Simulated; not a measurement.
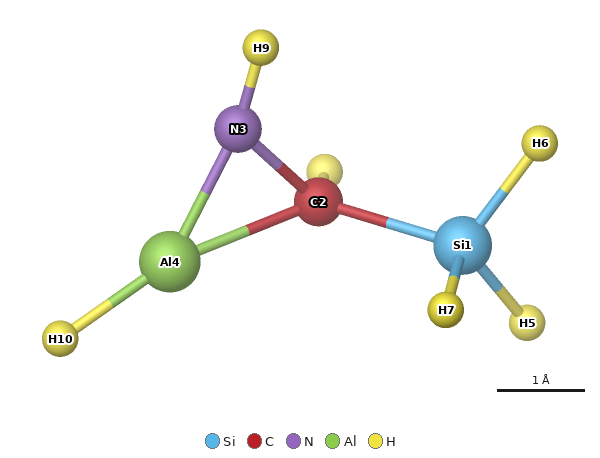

Figure 1. The input geometry (ball-and-stick view, seen on its broad side; atoms are numbered from 1 in the order of the input). Sticks mark near contacts.

## Run report: CH6AlNSi, nudged elastic band

- system: CH6AlNSi
- method: RKS B3LYP/def2-SVP

One setting was made poor on purpose. It belongs to a series of runs on one base structure; here: band between the two ends. Figures and captions count atoms from 1; the log counts them from 0 in places.

Output:
```
Engine: dft, x86_64-unknown-linux-gnu
Functional definition: B3LYP
  parameter a0 = 0.2
  parameter ax = 0.72
  parameter ac = 0.81
  exchange = (1 - a0 - ax)*slater_x + ax*b88_x + a0*exact_x
  correlation = (1 - ac)*vwn_rpa_c + ac*lyp_c
1000 factors; integrals over basis functions are off by at most 4.4e-4 eV
mean field evaluation 1: about -17082.1567 eV, gradient 6.5e1 eV
mean field evaluation 2: about -17015.0602 eV, gradient 1.5e2 eV
mean field evaluation 4: about -17092.0721 eV, gradient 1.3e1 eV
mean field evaluation 8: about -17092.4655 eV, gradient 5.7e-1 eV
mean field evaluation 16: about -17092.4663 eV, gradient 2.2e-5 eV
mean field -17092.46633037 eV, -628.1365519512 hartree, gradient 2.1e-5 eV, S^2 0.000000; 0 other end points of the search recorded, 0 dependent functions left out
the calculation of the forces begins
reference -17092.46661415 eV, -628.1365623800 hartree; 23, 23 occupied and 71, 71 virtual orbitals, 1000 factors
1000 factors; integrals over basis functions are off by at most 9.2e-4 eV
mean field evaluation 32: about -17093.4372 eV, gradient 8.3e-5 eV
mean field -17093.43723390 eV, -628.1722319979 hartree, gradient 1.4e-5 eV, S^2 0.000000; 0 other end points of the search recorded, 0 dependent functions left out
[... from here on the field's lines of each further geometry are left out, up to the last ...]
NEB iter   1: max|band force component| = 1.590e1 eV/Å  barrier→ = 5.8715 eV  barrier← = 6.8424 eV  Δτ_max = 0.1869 Å  (286 SCF iters)
NEB iter   2: max|band force component| = 6.740e0 eV/Å  barrier→ = 4.3942 eV  barrier← = 5.3651 eV  Δτ_max = 0.1969 Å  (273 SCF iters)
NEB iter   3: max|band force component| = 3.338e0 eV/Å  barrier→ = 3.9076 eV  barrier← = 4.8785 eV  Δτ_max = 0.2000 Å  (274 SCF iters)
NEB iter   4: max|band force component| = 1.390e0 eV/Å  barrier→ = 3.3995 eV  barrier← = 4.3704 eV  Δτ_max = 0.2000 Å  (270 SCF iters)
NEB iter   5: max|band force component| = 1.534e0 eV/Å  barrier→ = 2.8656 eV  barrier← = 3.8365 eV  Δτ_max = 0.1944 Å  (274 SCF iters)
NEB iter   6: max|band force component| = 1.482e0 eV/Å  barrier→ = 2.3786 eV  barrier← = 3.3495 eV  Δτ_max = 0.2000 Å  (268 SCF iters)
NEB iter   7: max|band force component| = 1.629e0 eV/Å  barrier→ = 1.8220 eV  barrier← = 2.7929 eV  Δτ_max = 0.2000 Å  (267 SCF iters)
NEB iter   8: max|band force component| = 1.553e0 eV/Å  barrier→ = 1.5560 eV  barrier← = 2.5269 eV  Δτ_max = 0.2000 Å  (260 SCF iters)
NEB iter   9: max|band force component| = 1.379e0 eV/Å  barrier→ = 1.2107 eV  barrier← = 2.1816 eV  Δτ_max = 0.2000 Å  (256 SCF iters)
NEB iter  10: max|band force component| = 1.747e0 eV/Å  barrier→ = 1.3952 eV  barrier← = 2.3661 eV  Δτ_max = 0.1013 Å  (261 SCF iters)
NEB iter  11: max|band force component| = 9.069e-1 eV/Å  barrier→ = 1.4713 eV  barrier← = 2.4422 eV  Δτ_max = 0.1014 Å  (266 SCF iters)
NEB iter  12: max|band force component| = 5.842e-1 eV/Å  barrier→ = 1.5311 eV  barrier← = 2.5020 eV  Δτ_max = 0.1002 Å  (257 SCF iters)
NEB iter  13: max|band force component| = 6.163e-1 eV/Å  barrier→ = 1.4667 eV  barrier← = 2.4376 eV  Δτ_max = 0.0503 Å  (251 SCF iters)
NEB iter  14: max|band force component| = 1.032e0 eV/Å  barrier→ = 1.3976 eV  barrier← = 2.3685 eV  CI = image 6  Δτ_max = 0.0999 Å  (237 SCF iters)
NEB iter  15: max|band force component| = 2.375e-1 eV/Å  barrier→ = 1.5178 eV  barrier← = 2.4887 eV  CI = image 6  Δτ_max = 0.0988 Å  (240 SCF iters)
NEB iter  16: max|band force component| = 2.213e-1 eV/Å  barrier→ = 1.5023 eV  barrier← = 2.4732 eV  CI = image 6  Δτ_max = 0.0744 Å  (234 SCF iters)
NEB iter  17: max|band force component| = 1.416e-1 eV/Å  barrier→ = 1.4946 eV  barrier← = 2.4655 eV  CI = image 6  Δτ_max = 0.0287 Å  (230 SCF iters)
NEB iter  18: max|band force component| = 5.364e-2 eV/Å  barrier→ = 1.4945 eV  barrier← = 2.4654 eV  CI = image 6  Δτ_max = 0.0331 Å  (230 SCF iters)
NEB iter  19: max|band force component| = 8.887e-2 eV/Å  barrier→ = 1.4942 eV  barrier← = 2.4651 eV  CI = image 6  Δτ_max = 0.0135 Å  (226 SCF iters)
NEB iter  20: max|band force component| = 3.837e-2 eV/Å  barrier→ = 1.4941 eV  barrier← = 2.4650 eV  CI = image 6  Δτ_max = 0.0165 Å  (217 SCF iters)
NEB iter  21: max|band force component| = 3.924e-2 eV/Å  barrier→ = 1.4940 eV  barrier← = 2.4649 eV  CI = image 6  Δτ_max = 0.0083 Å  (212 SCF iters)
the calculation of the forces begins
reference -17093.43475839 eV, -628.1721410246 hartree; 23, 23 occupied and 71, 71 virtual orbitals, 1000 factors
1000 factors; integrals over basis functions are off by at most 1.2e-3 eV
mean field -17090.97239897 eV, -628.0816509849 hartree, gradient 1.7e-5 eV, S^2 0.000000; 1 other end points of the search recorded, 0 dependent functions left out
the calculation of the forces begins
reference -17090.97268676 eV, -628.0816615612 hartree; 23, 23 occupied and 71, 71 virtual orbitals, 1000 factors
NEB iter  22: max|band force component| = 1.679e-2 eV/Å  barrier→ = 1.4939 eV  barrier← = 2.4648 eV  CI = image 6  Δτ_max = 0.0000 Å  (457 SCF iters)
```

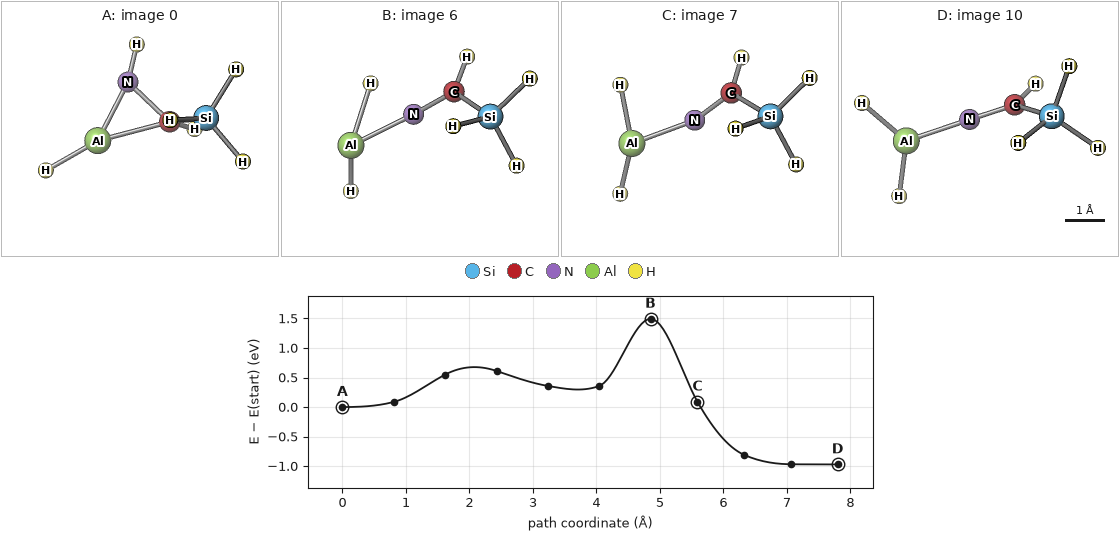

Figure 2. Images of the last band (counted from 0; ball-and-stick, seen at a tilt) above the energy along the path; the line is a cubic interpolation that uses the forces. The highest image is number 6, 1.494 eV above the start and 2.465 eV above the end (the climbing image); the end lies 0.971 eV below the start. The path is 7.80 Å long. The band converged in 22 iterations.

```
Total energy: -17090.97268676 eV, -628.0816615612 hartree
Atom 0 at    -1.622209     0.457146    -0.447555 Å, force    -0.005553     0.005423    -0.007026 eV/Å
Atom 1 at    -0.343160    -0.655081     0.397707 Å, force     0.002711     0.000924     0.002977 eV/Å
Atom 2 at     0.918589    -0.435773     0.276205 Å, force    -0.005787    -0.012873     0.003249 eV/Å
Atom 3 at     2.530173     0.431840     0.252174 Å, force     0.008127     0.011126    -0.005331 eV/Å
Atom 4 at    -1.585367     0.266522    -1.927734 Å, force     0.001664     0.001231     0.001177 eV/Å
Atom 5 at    -2.991633     0.125083     0.043671 Å, force     0.000713    -0.001234    -0.000188 eV/Å
Atom 6 at    -1.284344     1.879683    -0.143505 Å, force    -0.000658    -0.001058     0.003016 eV/Å
Atom 7 at    -0.681046    -1.505139     1.019054 Å, force     0.001237    -0.000364    -0.000689 eV/Å
Atom 8 at     1.696083    -0.470110     1.458056 Å, force    -0.003137    -0.000520     0.004504 eV/Å
Atom 9 at     3.446114    -0.145271    -0.925174 Å, force     0.000684    -0.002656    -0.001688 eV/Å
Dipole moment:    -0.234857    -0.025089     0.040381 e Å
this run last wrote the band of iteration 22 to [file]
```

The last band as extended XYZ (Å, eV, eV/Å):
```
10
Properties=species:S:1:pos:R:3:forces:R:3 image=0 energy=-17092.46633
Si   -1.3726    0.4944   -0.3492   -0.0017   0.0037  -0.0066
C     0.0577   -0.6649    0.0034    0.0003   0.0022   0.0008
N     1.0374   -0.2619    1.1019    0.0010  -0.0036   0.0079
Al    1.9193   -0.2334   -0.3869   -0.0055   0.0007  -0.0050
H    -2.1798    0.0017   -1.5092   -0.0031   0.0019  -0.0059
H    -2.3046    0.6515    0.8171    0.0088  -0.0060   0.0031
H    -0.8629    1.8647   -0.6784    0.0000   0.0019  -0.0025
H    -0.2450   -1.7289    0.0258   -0.0005  -0.0026   0.0045
H     0.7351   -0.1921    2.0660    0.0006   0.0003   0.0036
H     3.2985    0.0178   -1.0876    0.0000   0.0014   0.0001
10
Properties=species:S:1:pos:R:3:forces:R:3 image=1 energy=-17092.37906
Si   -1.4226    0.5029   -0.3586    0.0175  -0.0073   0.0116
C     0.0249   -0.5867    0.1364    0.0248  -0.0198  -0.0676
N     1.1022   -0.1251    1.0932    0.0075  -0.0253   0.0461
Al    1.8514   -0.1972   -0.4702    0.0552  -0.1233   0.1028
H    -1.8894    0.0666   -1.7135   -0.0409   0.0117   0.0189
H    -2.6211    0.4596    0.5450    0.0347   0.0203   0.0427
H    -0.9724    1.9274   -0.4573    0.0050  -0.0011  -0.0040
H    -0.2748   -1.6448    0.2685    0.0409  -0.0309  -0.1176
H     1.0155   -0.2872    2.0880   -0.1496   0.1254   0.1085
H     3.2695   -0.1667   -1.1285    0.0048   0.0504  -0.1415
10
Properties=species:S:1:pos:R:3:forces:R:3 image=2 energy=-17091.91650
Si   -1.4454    0.5058   -0.4039   -0.0235  -0.0060   0.0506
C    -0.0395   -0.5444    0.2733    0.0749   0.0126  -0.1529
N     1.0838   -0.0713    1.0099    0.0201   0.0901   0.1279
Al    1.7326    0.0901   -0.6620   -0.0867  -0.3287   0.1431
H    -1.7754    0.0413   -1.7844   -0.0312   0.0115   0.0406
H    -2.7102    0.4018    0.4020   -0.0375   0.0647   0.0355
H    -0.9935    1.9286   -0.4533    0.0053  -0.0021  -0.0106
H    -0.3637   -1.5753    0.5237    0.1210  -0.0402  -0.2517
H     1.3252   -0.5672    1.8635   -0.1090   0.1125   0.1830
H     3.2691   -0.2604   -0.7659    0.0666   0.0855  -0.1655
10
Properties=species:S:1:pos:R:3:forces:R:3 image=3 energy=-17091.85601
Si   -1.4045    0.5197   -0.4770    0.0074  -0.0024  -0.0297
C    -0.1443   -0.5793    0.4443   -0.0471  -0.0119   0.0991
N     1.0454   -0.2159    0.8593   -0.0167  -0.0638  -0.0910
Al    1.8586    0.5608   -0.7891    0.0806   0.2308  -0.0531
H    -1.6992    0.0954   -1.8701    0.0304  -0.0090  -0.0256
H    -2.6697    0.2973    0.3122    0.0111  -0.0385  -0.0346
H    -1.0035    1.9440   -0.3843   -0.0084  -0.0040   0.0059
H    -0.5350   -1.5558    0.7861   -0.0881   0.0349   0.1853
H     1.4415   -0.7768    1.6198    0.0752  -0.0730  -0.1357
H     3.1939   -0.3405   -0.4984   -0.0444  -0.0632   0.0793
10
Properties=species:S:1:pos:R:3:forces:R:3 image=4 energy=-17092.10916
Si   -1.4537    0.5084   -0.4594   -0.0158  -0.0131   0.0030
C    -0.2466   -0.6113    0.5022   -0.0260   0.0041   0.0275
N     1.0213   -0.3793    0.6520   -0.0040  -0.0301  -0.0597
Al    2.1500    0.9267   -0.4342    0.0768   0.0861   0.0769
H    -1.5480    0.1865   -1.9104    0.0320  -0.0134  -0.0069
H    -2.7831    0.2385    0.1653   -0.0290  -0.0087  -0.0340
H    -1.0262    1.9192   -0.2629   -0.0079  -0.0134  -0.0020
H    -0.6795   -1.4771    1.0300   -0.0377   0.0364   0.1055
H     1.4848   -0.9954    1.3299    0.0240  -0.0272  -0.0683
H     3.1643   -0.3674   -0.6098   -0.0124  -0.0206  -0.0420
10
Properties=species:S:1:pos:R:3:forces:R:3 image=5 energy=-17092.10911
Si   -1.5464    0.4625   -0.4565    0.0546  -0.0115  -0.0206
C    -0.2896   -0.6061    0.4721    0.0348   0.0308   0.0507
N     1.0057   -0.4106    0.4700    0.0726   0.0290   0.1549
Al    2.5111    0.8186    0.1034   -0.0214   0.3042  -0.0921
H    -1.5369    0.2537   -1.9329    0.0498  -0.0218  -0.0150
H    -2.9035    0.1280    0.0671    0.0644  -0.0262  -0.0053
H    -1.2187    1.8911   -0.1680    0.0329  -0.0018  -0.0233
H    -0.6864   -1.3876    1.1391    0.0039   0.0783   0.0805
H     1.4872   -0.9549    1.2080   -0.1657  -0.3415  -0.1767
H     3.2607   -0.2459   -0.8995   -0.1261  -0.0394   0.0469
10
Properties=species:S:1:pos:R:3:forces:R:3 image=6 energy=-17090.97240
Si   -1.6222    0.4571   -0.4476   -0.0056   0.0054  -0.0070
C    -0.3432   -0.6551    0.3977    0.0027   0.0009   0.0030
N     0.9186   -0.4358    0.2762   -0.0058  -0.0129   0.0032
Al    2.5302    0.4318    0.2522    0.0081   0.0111  -0.0053
H    -1.5854    0.2665   -1.9277    0.0017   0.0012   0.0012
H    -2.9916    0.1251    0.0437    0.0007  -0.0012  -0.0002
H    -1.2843    1.8797   -0.1435   -0.0007  -0.0011   0.0030
H    -0.6810   -1.5051    1.0191    0.0012  -0.0004  -0.0007
H     1.6961   -0.4701    1.4581   -0.0031  -0.0005   0.0045
H     3.4461   -0.1453   -0.9252    0.0007  -0.0027  -0.0017
10
Properties=species:S:1:pos:R:3:forces:R:3 image=7 energy=-17092.37522
Si   -1.6837    0.4664   -0.4563   -0.1718   0.0749   0.0069
C    -0.4046   -0.6902    0.3248   -0.1717  -0.0915  -0.1759
N     0.8047   -0.4757    0.0781   -0.3281  -0.1421  -0.5890
Al    2.4362    0.1520    0.2776   -0.2412  -0.8454   0.0164
H    -1.5970    0.2644   -1.9334   -0.0727   0.0322   0.0212
H    -3.0545    0.1298    0.0138   -0.1731   0.0984  -0.0134
H    -1.3191    1.8772   -0.1431   -0.0501   0.0284   0.0248
H    -0.7051   -1.5799    0.9263   -0.0863  -0.1869  -0.2361
H     2.0959   -0.1676    1.7747    1.1405   0.8052   0.8471
H     3.5104   -0.0275   -0.8596    0.1544   0.2269   0.0982
10
Properties=species:S:1:pos:R:3:forces:R:3 image=8 energy=-17093.27601
Si   -1.7468    0.4514   -0.4965   -0.0531   0.0043  -0.0152
C    -0.4608   -0.7598    0.2346   -0.0388  -0.0436  -0.0789
N     0.7623   -0.5031    0.1169   -0.0347  -0.0254   0.0353
Al    2.4317   -0.0280    0.3943    0.0007  -0.1593   0.0626
H    -1.6727    0.2920   -1.9779   -0.0707   0.0369  -0.0177
H    -3.1277    0.1367   -0.0293   -0.0529   0.0336  -0.0059
H    -1.3676    1.8465   -0.1345   -0.0200  -0.0105   0.0167
H    -0.7914   -1.7089    0.7207   -0.0714  -0.0910  -0.1450
H     2.5548    0.2227    1.9395    0.3532   0.2740   0.1054
H     3.5014   -0.0006   -0.7650   -0.0123  -0.0190   0.0427
10
Properties=species:S:1:pos:R:3:forces:R:3 image=9 energy=-17093.43446
Si   -1.7651    0.4332   -0.5418   -0.0003   0.0022  -0.0012
C    -0.4485   -0.7954    0.1278   -0.0016  -0.0023   0.0022
N     0.7520   -0.4781    0.3185   -0.0002   0.0003   0.0010
Al    2.4289    0.0039    0.5826   -0.0004   0.0033   0.0019
H    -1.8965    0.2326   -2.0162   -0.0034  -0.0005  -0.0009
H    -3.0925    0.1662    0.0882    0.0007  -0.0003   0.0040
H    -1.3237    1.8276   -0.2626    0.0017  -0.0009  -0.0016
H    -0.7895   -1.8423    0.3256   -0.0005  -0.0018  -0.0092
H     2.8021    0.5304    2.0229    0.0052   0.0042   0.0015
H     3.4161   -0.1292   -0.6421   -0.0013  -0.0041   0.0023
10
Properties=species:S:1:pos:R:3:forces:R:3 image=10 energy=-17093.43723
Si   -1.7620    0.4215   -0.5809    0.0061  -0.0007   0.0018
C    -0.4154   -0.8038    0.0299   -0.0017  -0.0116   0.0029
N     0.7647   -0.4724    0.3055    0.0037   0.0035  -0.0032
Al    2.4149    0.0301    0.6789   -0.0146   0.0006  -0.0055
H    -2.2179    0.0114   -1.9432   -0.0019   0.0001   0.0014
H    -2.9378    0.3646    0.3389   -0.0002   0.0004  -0.0017
H    -1.1984    1.7989   -0.6181    0.0003   0.0004  -0.0001
H    -0.7351   -1.8718    0.1326    0.0052   0.0098   0.0002
H     2.7103    0.4789    2.1629    0.0009  -0.0011   0.0044
H     3.4598   -0.0086   -0.5036    0.0021  -0.0014  -0.0003
```

This output came from the following input.

Input:
```yaml
crystal:
  periodic: [false, false, false]
  atoms:
    - { symbol: Si, position_ang: [-1.372556, 0.494397, -0.349246] }
    - { symbol: C, position_ang: [0.057735, -0.664888, 0.003365] }
    - { symbol: "N", position_ang: [1.037365, -0.261941, 1.101888] }
    - { symbol: Al, position_ang: [1.919349, -0.233385, -0.386862] }
    - { symbol: H, position_ang: [-2.179834, 0.001722, -1.509195] }
    - { symbol: H, position_ang: [-2.304558, 0.651534, 0.817081] }
    - { symbol: H, position_ang: [-0.862869, 1.864675, -0.678383] }
    - { symbol: H, position_ang: [-0.245037, -1.728879, 0.025785] }
    - { symbol: H, position_ang: [0.735118, -0.192133, 2.066039] }
    - { symbol: H, position_ang: [3.298487, 0.017798, -1.087573] }
basis:
  gaussian: { orbitals: def2-SVP }
hamiltonian:
  xc: b3lyp
neb:
  order_check: false
  images: 9
  f_tol: 0.03
  max_iterations: 60
  initial_path: linear
  final_atoms:
    - { symbol: Si, position_ang: [-1.76659656, 0.52924608, -0.46652841] }
    - { symbol: C, position_ang: [-0.44757177, -0.7864062, -0.00052695] }
    - { symbol: "N", position_ang: [0.75697493, -0.52131616, 0.23834234] }
    - { symbol: Al, position_ang: [2.44261112, -0.11084772, 0.56286849] }
    - { symbol: H, position_ang: [-2.30140739, 0.22782822, -1.82855948] }
    - { symbol: H, position_ang: [-2.90060898, 0.45925379, 0.50348511] }
    - { symbol: H, position_ang: [-1.14648709, 1.88244464, -0.44325349] }
    - { symbol: H, position_ang: [-0.80803935, -1.84519708, 0.04941608] }
    - { symbol: H, position_ang: [2.82440027, 0.22765063, 2.05637814] }
    - { symbol: H, position_ang: [3.42992482, -0.1137562, -0.66872284] }
```

Launch command:
```bash
dft run input.yaml --threads 2 --pin off --max-ram 3072MiB --backend cpu --events-out ev --progress --plain --runs-dir out
```

Summary:

- outcome: converged
- barrier, forward: 1.494 eV
- barrier, backward: 2.465 eV
- hardware: 2 threads of Intel Xeon (Sapphire Rapids), 16 GiB of memory available, shared host
- wall time: 5 min (CPU time 9.6 min)
- peak memory: 0.2 GiB

Notes:

A deliberately poor setting: straight start. The order of the saddle point was not checked.
